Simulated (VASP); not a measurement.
# TlSbO2: single-point calculation

System: TlSbO2 (R-3m, 4 atoms in the cell).
Method: DFT, PBE, plane waves, PAW (VASP 6.6.1).

The structure was built on a prototype by a generator; it need not be a known phase. The geometry comes from this level: r2SCAN (a point of a series of strains).

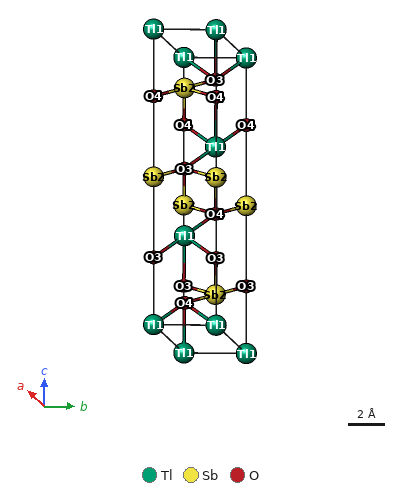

*The input geometry (ball-and-stick view of the cell 3 times as large as that of the calculation, set on its symmetry axes, seen at an oblique angle; atoms are numbered from 1 in the order of the input).*

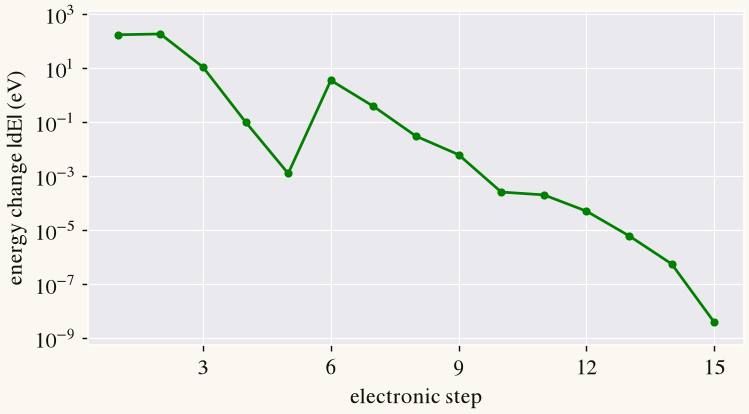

*Convergence of the self-consistent field: energy change |dE| against the electronic step.*

It takes 15 electronic steps. The density is held fixed in the first few steps, and dE rises again when its update begins.

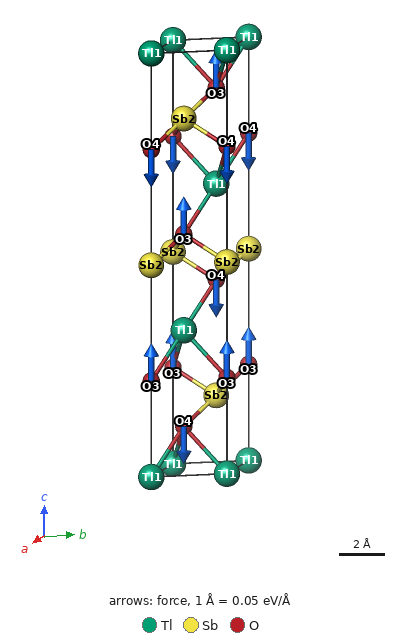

*Forces on the atoms as blue arrows (ball-and-stick view of the cell 3 times as large as that of the calculation, set on its symmetry axes, seen slightly off an axis; atoms are numbered from 1 in the order of the input).*

The largest act on O3, O4 (0.09 eV/Å). The geometry is not a stationary point of this energy.

These pictures come from the run below.

## INCAR
```
ENCUT = 520.000000
SIGMA = 0.020000
EDIFF = 1.00e-07
GGA = PE
PREC = Accurate
IBRION = -1
ISIF = 2
ISMEAR = -1
NBANDS = 23
NELM = 120
NSW = 0
LASPH = .TRUE.
LCHARG = .FALSE.
LWAVE = .FALSE.
LREAL = .FALSE.
```

## KPOINTS
```
KPOINTS created by Atomic Simulation Environment
0
Gamma
8 8 8
0 0 0
```

## KPOINTS_OPT
```
special points
9
Reciprocal
0.0000000000 0.0000000000 0.0000000000 1
0.5000000000 0.5000000000 0.5000000000 1
0.8169546233 0.1830453767 0.5000000000 1
0.5000000000 -0.1830453767 0.1830453767 1
0.5000000000 0.0000000000 0.0000000000 1
0.3415226883 -0.3415226883 0.0000000000 1
0.6584773117 0.0000000000 0.3415226883 1
0.5000000000 0.0000000000 0.5000000000 1
0.0000000000 0.4254560000 -0.4254560000 1
```

## POSCAR
```
Tl Sb O
 1.0000000000000000
     1.7581217908831077    1.0150520892180914    6.4759405486097927
    -1.7581217908831077    1.0150520892180914    6.4759405486097927
    -0.0000000000000000   -2.0301041784854372    6.4759405486020727
 Tl  Sb  O
   1   1   2
Cartesian
  1.7581217908831075  1.0150520892180912  6.4759405486097918
 -0.0000000000000000 -0.0000000000246272  9.7139108229108295
  0.0000000000000000 -0.0000000000111869  4.4125190964099659
 -0.0000000000000000 -0.0000000000380677 15.0153025494116914
```

Launched with:
```bash
mpirun -np 1 vasp_std
```

## OSZICAR
```
N       E                     dE             d eps       ncg     rms          rms(c)
DAV:   1     0.176531357128E+03    0.17653E+03   -0.14716E+04  3030   0.119E+03
DAV:   2    -0.122099949784E+02   -0.18874E+03   -0.17661E+03  3829   0.277E+02
DAV:   3    -0.233919159940E+02   -0.11182E+02   -0.11076E+02  3277   0.651E+01
DAV:   4    -0.234951657791E+02   -0.10325E+00   -0.10324E+00  3396   0.694E+00
DAV:   5    -0.234964497913E+02   -0.12840E-02   -0.12840E-02  3354   0.780E-01    0.121E+01
DAV:   6    -0.198730228181E+02    0.36234E+01   -0.20557E+01  2990   0.294E+01    0.785E+00
DAV:   7    -0.194795331882E+02    0.39349E+00   -0.24068E+00  3032   0.857E+00    0.246E+00
DAV:   8    -0.194486398183E+02    0.30893E-01   -0.18362E-01  3326   0.263E+00    0.112E+00
DAV:   9    -0.194422801834E+02    0.63596E-02   -0.28227E-02  3494   0.110E+00    0.250E-01
DAV:  10    -0.194425428847E+02   -0.26270E-03   -0.82372E-03  3382   0.537E-01    0.132E-01
DAV:  11    -0.194423361982E+02    0.20669E-03   -0.10227E-03  3242   0.180E-01    0.345E-02
DAV:  12    -0.194423878071E+02   -0.51609E-04   -0.20989E-04  3130   0.786E-02    0.235E-02
DAV:  13    -0.194423815186E+02    0.62885E-05   -0.15373E-05  3452   0.248E-02    0.545E-03
DAV:  14    -0.194423809481E+02    0.57045E-06   -0.23515E-06  3151   0.931E-03    0.196E-03
DAV:  15    -0.194423809442E+02    0.39290E-08   -0.12815E-07  2389   0.244E-03
   1 F= -.19442381E+02 E0= -.19441887E+02  d E =-.987448E-03
       N       E                     dE             ncg
DAV:   1     0.424112376764E+04   -0.68672E+04      422
DAV:   2     0.266959757471E+04   -0.15715E+04      528
DAV:   3     0.258223107013E+04   -0.87367E+02      442
DAV:   4     0.258141921375E+04   -0.81186E+00      484
DAV:   5     0.258140967058E+04   -0.95432E-02      449
DAV:   6     0.258140948065E+04   -0.18993E-03      477
DAV:   7     0.258140947550E+04   -0.51491E-05      463
DAV:   8     0.258140947534E+04   -0.15959E-06      422
DAV:   9     0.258140947533E+04   -0.69940E-08      298
```

## Parts of OUTCAR
```
k-points           NKPTS =     65   k-points in BZ     NKDIM =     65   number of bands    NBANDS=     23

   NELECT =      30.0000    total number of electrons

   dimension x,y,z NGX =    50 NGY =   50 NGZ =   50
   dimension x,y,z NGXF=   100 NGYF=  100 NGZF=  100

  energy-cutoff  :      520.00
  volume of cell :       69.34
      direct lattice vectors                 reciprocal lattice vectors
     1.758121791  1.015052089  6.475940549     0.284394405  0.164195186  0.051472575
    -1.758121791  1.015052089  6.475940549    -0.284394405  0.164195186  0.051472575
     0.000000000 -2.030104178  6.475940549     0.000000000 -0.328390372  0.051472575

 k-points in reciprocal lattice and weights: KPOINTS created by Atomic Simulation Env
   0.00000000  0.00000000  0.00000000       0.002
   0.12500000 -0.00000000 -0.00000000       0.012
   0.25000000 -0.00000000 -0.00000000       0.012
   0.37500000 -0.00000000  0.00000000       0.012
   0.50000000 -0.00000000 -0.00000000       0.006
   0.12500000  0.12500000 -0.00000000       0.012
   0.25000000  0.12500000  0.00000000       0.023
   0.37500000  0.12500000  0.00000000       0.023
   0.50000000  0.12500000  0.00000000       0.023
  -0.37500000  0.12500000 -0.00000000       0.023
  -0.25000000  0.12500000  0.00000000       0.023
  -0.12500000  0.12500000  0.00000000       0.012
   0.25000000  0.25000000 -0.00000000       0.012
   0.37500000  0.25000000  0.00000000       0.023
   0.50000000  0.25000000  0.00000000       0.023
  -0.37500000  0.25000000 -0.00000000       0.023
  -0.25000000  0.25000000  0.00000000       0.012
   0.37500000  0.37500000  0.00000000       0.012
   0.50000000  0.37500000 -0.00000000       0.023
  -0.37500000  0.37500000  0.00000000       0.012
   0.50000000  0.50000000 -0.00000000       0.006
   0.12500000  0.12500000  0.12500000       0.004
   0.25000000  0.12500000  0.12500000       0.012
   0.37500000  0.12500000  0.12500000       0.012
   0.50000000  0.12500000  0.12500000       0.012
  -0.37500000  0.12500000  0.12500000       0.012
  -0.25000000  0.12500000  0.12500000       0.012
  -0.12500000  0.12500000  0.12500000       0.012
   0.25000000  0.25000000  0.12500000       0.012
   0.37500000  0.25000000  0.12500000       0.023
   0.50000000  0.25000000  0.12500000       0.023
  -0.37500000  0.25000000  0.12500000       0.023
  -0.25000000  0.25000000  0.12500000       0.023
  -0.12500000  0.25000000  0.12500000       0.023
   0.37500000  0.37500000  0.12500000       0.012
   0.50000000  0.37500000  0.12500000       0.023
  -0.37500000  0.37500000  0.12500000       0.023
  -0.25000000  0.37500000  0.12500000       0.023
  -0.12500000  0.37500000  0.12500000       0.023
   0.50000000  0.50000000  0.12500000       0.012
  -0.37500000  0.50000000  0.12500000       0.023
  -0.25000000  0.50000000  0.12500000       0.023
  -0.12500000  0.50000000  0.12500000       0.012
  -0.37500000 -0.37500000  0.12500000       0.012
  -0.25000000 -0.37500000  0.12500000       0.023
  -0.25000000 -0.25000000  0.12500000       0.012
   0.25000000  0.25000000  0.25000000       0.004
   0.37500000  0.25000000  0.25000000       0.012
   0.50000000  0.25000000  0.25000000       0.012
  -0.37500000  0.25000000  0.25000000       0.012
  -0.25000000  0.25000000  0.25000000       0.012
   0.37500000  0.37500000  0.25000000       0.012
   0.50000000  0.37500000  0.25000000       0.023
  -0.37500000  0.37500000  0.25000000       0.023
  -0.25000000  0.37500000  0.25000000       0.023
   0.50000000  0.50000000  0.25000000       0.012
  -0.37500000  0.50000000  0.25000000       0.023
  -0.25000000  0.50000000  0.25000000       0.012
  -0.37500000 -0.37500000  0.25000000       0.012
   0.37500000  0.37500000  0.37500000       0.004
   0.50000000  0.37500000  0.37500000       0.012
  -0.37500000  0.37500000  0.37500000       0.012
   0.50000000  0.50000000  0.37500000       0.012
  -0.37500000  0.50000000  0.37500000       0.012
   0.50000000  0.50000000  0.50000000       0.002

 E-fermi :   6.7597

 k-point     1 :       0.0000    0.0000    0.0000
  band No.  band energies     occupation
      1     -12.1778      2.00000
      2     -11.0595      2.00000
      3      -4.6265      2.00000
      4      -4.5871      2.00000
      5      -4.5871      2.00000
      6      -4.2674      2.00000
      7      -4.2674      2.00000
      8      -1.8044      2.00000
      9      -0.3203      2.00000
     10       3.4759      2.00000
     11       3.4955      2.00000
     12       3.4955      2.00000
     13       3.7662      2.00000
     14       3.7662      2.00000
     15       6.3122      2.00000
     16       6.5738      1.99982
     17      11.1498      0.00000
     18      11.1498      0.00000
     19      12.7228      0.00000
     20      16.3313      0.00000
     21      16.3313      0.00000
     22      16.8210      0.00000
     23      17.4591      0.00000

 k-point     2 :       0.1250   -0.0000   -0.0000
  band No.  band energies     occupation
      1     -12.0723      2.00000
      2     -11.0246      2.00000
      3      -4.6232      2.00000
      4      -4.5562      2.00000
      5      -4.5317      2.00000
      6      -4.2980      2.00000
      7      -4.2771      2.00000
      8      -1.7512      2.00000
      9      -0.4546      2.00000
     10       2.6861      2.00000
     11       3.1933      2.00000
     12       3.8390      2.00000
     13       3.8632      2.00000
     14       3.8676      2.00000
     15       6.2217      2.00000
     16       7.1951      0.00000
     17      10.9037      0.00000
     18      11.3714      0.00000
     19      12.6375      0.00000
     20      14.0818      0.00000
     21      15.4199      0.00000
     22      15.7527      0.00000
     23      16.8690      0.00000

 k-point     3 :       0.2500   -0.0000   -0.0000
  band No.  band energies     occupation
      1     -11.7906      2.00000
      2     -10.9487      2.00000
      3      -4.6876      2.00000
      4      -4.4315      2.00000
      5      -4.3947      2.00000
      6      -4.3710      2.00000
      7      -4.2996      2.00000
      8      -1.9629      2.00000
      9      -0.1817      2.00000
     10       1.5772      2.00000
     11       2.7228      2.00000
     12       3.7582      2.00000
     13       3.8841      2.00000
     14       4.3862      2.00000
     15       6.1246      2.00000
     16       8.0929      0.00000
     17      10.7473      0.00000
     18      10.7958      0.00000
     19      11.8309      0.00000
     20      12.4684      0.00000
     21      14.2170      0.00000
     22      14.6939      0.00000
     23      17.1217      0.00000

 k-point     4 :       0.3750   -0.0000    0.0000
  band No.  band energies     occupation
      1     -11.4451      2.00000
      2     -10.9077      2.00000
      3      -4.7517      2.00000
      4      -4.4704      2.00000
      5      -4.3267      2.00000
      6      -4.3038      2.00000
      7      -4.2479      2.00000
      8      -2.4602      2.00000
      9       0.5272      2.00000
     10       1.1650      2.00000
     11       2.3530      2.00000
     12       3.5265      2.00000
     13       3.8338      2.00000
     14       4.4715      2.00000
     15       5.9861      2.00000
     16       8.3414      0.00000
     17       8.7236      0.00000
     18      11.1389      0.00000
     19      11.9248      0.00000
     20      12.1845      0.00000
     21      13.3512      0.00000
     22      14.3678      0.00000
     23      17.1526      0.00000

 k-point     5 :       0.5000   -0.0000   -0.0000
  band No.  band energies     occupation
      1     -11.2529      2.00000
      2     -10.9296      2.00000
      3      -4.7769      2.00000
      4      -4.5015      2.00000
      5      -4.3356      2.00000
      6      -4.2644      2.00000
      7      -4.1876      2.00000
      8      -2.7074      2.00000
      9       0.4323      2.00000
     10       1.9600      2.00000
     11       2.2157      2.00000
     12       3.1495      2.00000
     13       3.8047      2.00000
     14       4.3131      2.00000
     15       5.7633      2.00000
     16       7.5716      0.00000
     17       8.9187      0.00000
     18      11.3937      0.00000
     19      11.7222      0.00000
     20      12.3023      0.00000
     21      13.0363      0.00000
     22      14.2732      0.00000
     23      17.0611      0.00000

 [... the levels of 59 k-points are left out ...]

 k-point    65 :       0.5000    0.5000    0.5000
  band No.  band energies     occupation
      1     -12.1422      2.00000
      2     -11.1114      2.00000
      3      -4.6227      2.00000
      4      -4.5875      2.00000
      5      -4.5875      2.00000
      6      -4.2672      2.00000
      7      -4.2672      2.00000
      8      -1.4320      2.00000
      9      -0.8425      2.00000
     10       3.5401      2.00000
     11       3.5401      2.00000
     12       3.7100      2.00000
     13       3.7100      2.00000
     14       4.1732      2.00000
     15       5.1645      2.00000
     16       7.7425      0.00000
     17      11.0404      0.00000
     18      11.3313      0.00000
     19      11.3313      0.00000
     20      15.5125      0.00000
     21      15.5125      0.00000
     22      16.6399      0.00000
     23      17.7816      0.00000

  Total        0.9416479      0.9416479      1.0288222      0.0000000     -0.0000000      0.0000000
  in kB       21.7574374     21.7574374     23.7716602      0.0000000     -0.0000000      0.0000000
  external PRESSURE =      22.4288450 kB  Pullay stress =       0.0000000 kB

 POSITION                                       TOTAL-FORCE (eV/Angst)
 -----------------------------------------------------------------------------------
      0.00000      0.00000      0.00000        -0.000000     -0.000000     -0.000000
      0.00000     -0.00000      9.71391         0.000000     -0.000000      0.000000
      0.00000     -0.00000      4.41252         0.000000     -0.000000      0.086874
      0.00000     -0.00000     15.01530         0.000000      0.000000     -0.086874
 -----------------------------------------------------------------------------------
    total drift:                                0.000000      0.000000      0.000000

  FREE ENERGIE OF THE ION-ELECTRON SYSTEM (eV)
  ---------------------------------------------------
  free  energy   TOTEN  =       -19.4423809442 eV

  energy  without entropy=      -19.4413934965  energy(sigma->0) =      -19.44188722
```

## Key numbers

```json
{"quantity": "outcome", "value": "converged"}
{"quantity": "space group (tolerance 0.01 Å)", "value": "R-3m (166)"}
{"quantity": "electrons treated", "value": "30"}
{"quantity": "free energy", "value": "−19.4424 eV"}
{"quantity": "Fermi energy", "value": "6.760 eV"}
{"quantity": "band gap", "value": "none (metallic)"}
{"quantity": "pressure", "value": "2.24 GPa"}
{"quantity": "largest force (length of the vector)", "value": "0.087 eV/Å"}
{"quantity": "hardware", "value": "1 CPU thread, shared host"}
{"quantity": "wall time", "value": "4.7 min"}
{"quantity": "peak memory", "value": "0.43 GiB"}
```

## Remarks

Spin–orbit coupling is left out, which matters for Tl.

Hardware: one MPI rank of Intel Xeon Platinum 8488C. The machine was shared with other jobs.
